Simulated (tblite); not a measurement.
# Geometry relaxation, with input and output: C$_{6}$H$_{9}$Al

C$_{6}$H$_{9}$Al, SMILES C=[CH][Al]([CH3])[C]#CC, computed with GFN2-xTB geometry optimisation, gas phase (tblite 0.8.0).

It belongs to a series of runs on one base structure; here: H on Al replaced by propynyl.

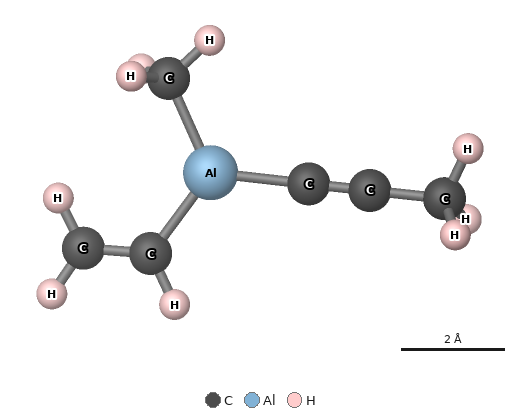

*The starting structure (ball-and-stick view, seen on its broad side). Sticks mark near contacts.*

Bond lengths as drawn: Al–C 1.93 to 2.01 Å, C–C 1.20 to 1.47 Å and C–H 1.09 to 1.12 Å.

The input:
```
{"job": {"kind": "relax", "xc": "GFN2-xTB", "basis": "xTB"}, "charge": 0, "multiplicity": 1}
C     -3.204700    -1.051000     0.379400
C     -1.899600    -1.193500     0.494600
Al    -0.626800     0.184700    -0.114500
C     -1.327300     1.865200    -0.961900
C      1.272900    -0.077600     0.092100
C      2.456300    -0.240600     0.207900
C      3.903200    -0.435900     0.359600
H     -3.629200    -0.149800    -0.064800
H     -3.877800    -1.829800     0.732200
H     -1.496100    -2.099700     0.960600
H     -1.916500     1.598700    -1.860500
H     -0.478500     2.506600    -1.234200
H     -1.982300     2.391000    -0.219300
H      4.231100    -1.292900    -0.270100
H      4.132100    -0.646900     1.428200
H      4.435700     0.480600     0.059300
```

The first line tells a small driver script what to run in tblite; the rest is the geometry in Å.

Run on 1 CPU thread, shared host.

Run as:
```bash
OMP_NUM_THREADS=1 python <driver script> task.json out
```

Output:
```
step      E/eV     max force
  0    -499.60417    2.228
  1    -499.59962    3.636
  2    -499.68628    0.836
  3    -499.70184    0.584
  4    -499.71130    0.334
  5    -499.71673    0.152
  6    -499.71939    0.108
  7    -499.72152    0.130
  8    -499.72345    0.158
  9    -499.72546    0.150
 10    -499.72678    0.101
 11    -499.72750    0.058
 12    -499.72792    0.047
 13    -499.72821    0.042
 14    -499.72838    0.037
 15    -499.72845    0.024
 16    -499.72848    0.014
 17    -499.72851    0.017
 18    -499.72854    0.023
 19    -499.72859    0.032
 20    -499.72864    0.033
 21    -499.72869    0.020
 22    -499.72871    0.012
 23    -499.72873    0.013
 24    -499.72874    0.017
 25    -499.72876    0.019
 26    -499.72878    0.013
 27    -499.72879    0.008
```

Trajectory as extended XYZ (Å, eV, eV/Å), 7 of the 28 frames kept, from step=0 to step=27:
```
16
Properties=species:S:1:pos:R:3:forces:R:3 step=0 energy=-499.60417
C    -3.2047   -1.0510    0.3794   -0.7720  -0.0620   0.0280
C    -1.8996   -1.1935    0.4946    1.1630  -0.0640   0.1290
Al   -0.6268    0.1847   -0.1145   -0.1570   0.4000  -0.2190
C    -1.3273    1.8652   -0.9619   -0.1570  -0.4610   0.5420
C     1.2729   -0.0776    0.0921   -1.3380   0.1120  -0.1010
C     2.4563   -0.2406    0.2079    2.1970  -0.3000   0.2190
C     3.9032   -0.4359    0.3596   -0.2230  -0.1780   0.1490
H    -3.6292   -0.1498   -0.0648   -0.0400  -0.3510   0.1340
H    -3.8778   -1.8298    0.7322   -0.2140   0.2840  -0.1410
H    -1.4961   -2.0997    0.9606   -0.2210  -0.0540  -0.0240
H    -1.9165    1.5987   -1.8605    0.1590   0.4730   0.3340
H    -0.4785    2.5066   -1.2342   -0.3910   0.0660  -0.0570
H    -1.9823    2.3910   -0.2193    0.3830  -0.1290  -0.7880
H     4.2311   -1.2929   -0.2701   -0.1450   0.5820   0.4340
H     4.1321   -0.6469    1.4282   -0.0900   0.0700  -0.6950
H     4.4357    0.4806    0.0593   -0.1540  -0.3880   0.0590
16
Properties=species:S:1:pos:R:3:forces:R:3 step=4 energy=-499.71130
C    -3.2004   -1.0571    0.3839   -0.0660  -0.0310   0.0250
C    -1.8809   -1.1921    0.4978    0.1430  -0.0590   0.0610
Al   -0.6268    0.1985   -0.1221    0.1880  -0.1230   0.0640
C    -1.3251    1.8451   -0.9462    0.0250  -0.0170  -0.0180
C     1.2793   -0.0819    0.0938   -0.3320   0.0220  -0.0340
C     2.4743   -0.2435    0.2103    0.2730  -0.0370   0.0380
C     3.9003   -0.4375    0.3631   -0.0580   0.0270   0.0040
H    -3.6340   -0.1667   -0.0589   -0.0230  -0.1220   0.0400
H    -3.8940   -1.8177    0.7260   -0.0870   0.1000  -0.0490
H    -1.5060   -2.1073    0.9614   -0.0550  -0.0680   0.0090
H    -1.9107    1.6249   -1.8445   -0.0470   0.1540  -0.0120
H    -0.5034    2.5076   -1.2356   -0.0790   0.0750  -0.0350
H    -1.9711    2.3923   -0.2537   -0.0570   0.1240  -0.1020
H     4.2284   -1.2719   -0.2534    0.0570  -0.0460  -0.0230
H     4.1316   -0.6469    1.4052    0.0520  -0.0490   0.0760
H     4.4309    0.4630    0.0613    0.0650   0.0510  -0.0440
16
Properties=species:S:1:pos:R:3:forces:R:3 step=9 energy=-499.72546
C    -3.1955   -1.0648    0.3901   -0.0760  -0.0110  -0.0030
C    -1.8758   -1.2065    0.5099    0.0020  -0.0490   0.0130
Al   -0.6183    0.1865   -0.1162   -0.0870   0.1100  -0.0520
C    -1.3277    1.8486   -0.9482   -0.0170   0.0490  -0.0400
C     1.2829   -0.0890    0.0943    0.0240  -0.0190   0.0040
C     2.4812   -0.2445    0.2143    0.0630  -0.0170   0.0140
C     3.9082   -0.4369    0.3660    0.0140   0.0010  -0.0090
H    -3.6366   -0.1824   -0.0548    0.0590   0.0390  -0.0110
H    -3.9135   -1.8057    0.7201    0.0030  -0.0480   0.0230
H    -1.5154   -2.1303    0.9680   -0.0210  -0.0370   0.0250
H    -1.9207    1.6552   -1.8501    0.0180   0.0110   0.0070
H    -0.5160    2.5246   -1.2438   -0.0310  -0.0340   0.0140
H    -1.9803    2.4161   -0.2751    0.0060   0.0120  -0.0010
H     4.2377   -1.2737   -0.2527    0.0130   0.0330   0.0290
H     4.1419   -0.6535    1.4103    0.0320   0.0210  -0.0520
H     4.4403    0.4653    0.0564   -0.0020  -0.0620   0.0390
16
Properties=species:S:1:pos:R:3:forces:R:3 step=14 energy=-499.72838
C    -3.1989   -1.0699    0.3920    0.0260  -0.0010   0.0000
C    -1.8783   -1.2158    0.5135    0.0000   0.0070  -0.0070
Al   -0.6251    0.1928   -0.1189   -0.0090  -0.0330   0.0130
C    -1.3343    1.8569   -0.9526   -0.0090  -0.0040   0.0070
C     1.2845   -0.0928    0.0943    0.0000   0.0070  -0.0030
C     2.4840   -0.2466    0.2165   -0.0220  -0.0030  -0.0020
C     3.9120   -0.4382    0.3665    0.0010  -0.0040   0.0030
H    -3.6263   -0.1809   -0.0548    0.0110  -0.0060   0.0060
H    -3.9187   -1.8104    0.7223    0.0110   0.0070  -0.0040
H    -1.5230   -2.1418    0.9737   -0.0090   0.0120  -0.0030
H    -1.9238    1.6654   -1.8558   -0.0090   0.0060  -0.0120
H    -0.5194    2.5275   -1.2455    0.0120  -0.0010   0.0010
H    -1.9840    2.4273   -0.2796   -0.0080   0.0120  -0.0010
H     4.2449   -1.2732   -0.2508    0.0010  -0.0040  -0.0020
H     4.1525   -0.6528    1.4082    0.0060  -0.0020   0.0060
H     4.4464    0.4614    0.0597   -0.0010   0.0060  -0.0020
16
Properties=species:S:1:pos:R:3:forces:R:3 step=18 energy=-499.72854
C    -3.1972   -1.0701    0.3919   -0.0040   0.0040  -0.0020
C    -1.8774   -1.2163    0.5132    0.0070  -0.0070   0.0040
Al   -0.6267    0.1908   -0.1185    0.0110   0.0180  -0.0090
C    -1.3360    1.8569   -0.9524   -0.0040  -0.0020   0.0000
C     1.2839   -0.0920    0.0938   -0.0050   0.0030  -0.0020
C     2.4830   -0.2476    0.2168    0.0050  -0.0020   0.0030
C     3.9118   -0.4386    0.3668   -0.0050   0.0000   0.0000
H    -3.6238   -0.1810   -0.0542    0.0000   0.0090  -0.0050
H    -3.9172   -1.8100    0.7220    0.0030  -0.0010   0.0000
H    -1.5244   -2.1417    0.9742    0.0090  -0.0120   0.0060
H    -1.9249    1.6674   -1.8570    0.0000   0.0050   0.0030
H    -0.5188    2.5262   -1.2449   -0.0010  -0.0150   0.0080
H    -1.9853    2.4298   -0.2807   -0.0010   0.0020  -0.0050
H     4.2453   -1.2733   -0.2507   -0.0030  -0.0010   0.0000
H     4.1540   -0.6529    1.4083   -0.0040  -0.0010   0.0010
H     4.4461    0.4613    0.0599   -0.0080   0.0010  -0.0020
16
Properties=species:S:1:pos:R:3:forces:R:3 step=22 energy=-499.72871
C    -3.1940   -1.0688    0.3911    0.0060  -0.0050   0.0050
C    -1.8744   -1.2183    0.5136    0.0020   0.0020   0.0040
Al   -0.6274    0.1914   -0.1197    0.0030   0.0010   0.0050
C    -1.3397    1.8561   -0.9519   -0.0020   0.0020  -0.0010
C     1.2833   -0.0896    0.0924    0.0000   0.0020  -0.0020
C     2.4816   -0.2496    0.2179   -0.0050   0.0060   0.0000
C     3.9104   -0.4395    0.3674   -0.0030  -0.0010  -0.0010
H    -3.6200   -0.1787   -0.0546    0.0100  -0.0050  -0.0010
H    -3.9134   -1.8091    0.7214   -0.0110   0.0040  -0.0010
H    -1.5233   -2.1439    0.9762    0.0040  -0.0010  -0.0050
H    -1.9268    1.6710   -1.8583   -0.0020  -0.0030  -0.0050
H    -0.5172    2.5196   -1.2415    0.0060   0.0020  -0.0010
H    -1.9874    2.4338   -0.2831    0.0000  -0.0010   0.0050
H     4.2442   -1.2736   -0.2506   -0.0010  -0.0020  -0.0010
H     4.1543   -0.6535    1.4086   -0.0060   0.0000   0.0000
H     4.4422    0.4615    0.0595   -0.0020   0.0000   0.0000
16
Properties=species:S:1:pos:R:3:forces:R:3 step=27 energy=-499.72879
C    -3.1918   -1.0695    0.3920   -0.0020   0.0010  -0.0020
C    -1.8724   -1.2193    0.5152   -0.0010  -0.0060   0.0010
Al   -0.6281    0.1922   -0.1190   -0.0040  -0.0010   0.0000
C    -1.3412    1.8564   -0.9523    0.0040  -0.0030   0.0020
C     1.2826   -0.0879    0.0911   -0.0050   0.0030   0.0000
C     2.4805   -0.2489    0.2183   -0.0030   0.0000  -0.0050
C     3.9090   -0.4400    0.3675   -0.0020   0.0020   0.0000
H    -3.6150   -0.1791   -0.0552    0.0020   0.0060  -0.0010
H    -3.9147   -1.8072    0.7207    0.0030  -0.0020   0.0010
H    -1.5211   -2.1455    0.9758    0.0060  -0.0040   0.0040
H    -1.9275    1.6722   -1.8596    0.0040   0.0030   0.0040
H    -0.5155    2.5172   -1.2403   -0.0050   0.0030  -0.0020
H    -1.9880    2.4352   -0.2833    0.0030  -0.0010  -0.0040
H     4.2430   -1.2741   -0.2506   -0.0040   0.0000   0.0000
H     4.1525   -0.6539    1.4087   -0.0020  -0.0010   0.0020
H     4.4401    0.4613    0.0594    0.0050   0.0000   0.0010
```

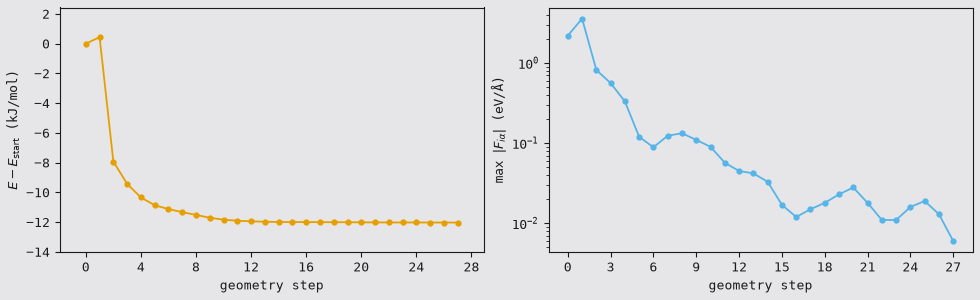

*Progress of the relaxation, step by step (steps are counted from 0).*

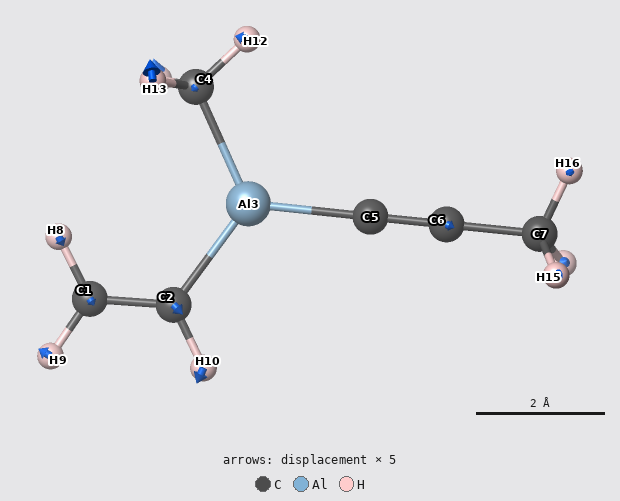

*The starting structure with the displacements as blue arrows, magnified 5 times (ball-and-stick view, seen on its broad side). The two geometries are laid on each other by the best rigid fit.*

The energy falls by 12.0 kJ/mol in 27 geometry steps. Largest force component: 2.2 eV/Å at the start, 0.006 eV/Å at the end. H13 moves most after the best rigid fit: 0.078 Å. Largest moves by element: H 0.078 Å, C 0.043 Å, Al 0.009 Å. Among the contacts that change: C4–H13 1.121 → 1.096 Å, C7–H14 1.113 → 1.091 Å, C6–C7 1.468 → 1.449 Å, C1–C2 1.318 → 1.334 Å. Among the angles that change: Al3–C4–H13 108.5° → 113.4°, Al3–C4–H11 109.1° → 113.4°, Al3–C2–H10 118.1° → 122.4°. (Atoms are counted from 1 in the order of the input.)

Key numbers:

- outcome: converged
- total energy: −499.7288 eV
- peak memory: 0.18 GiB

Cost: the GFN2-xTB geometry optimisation behind this (16 atoms in its input) needed 0.18 s (wall time) on one thread of Arm Neoverse V1. The machine was shared with other jobs, which can slow a run.
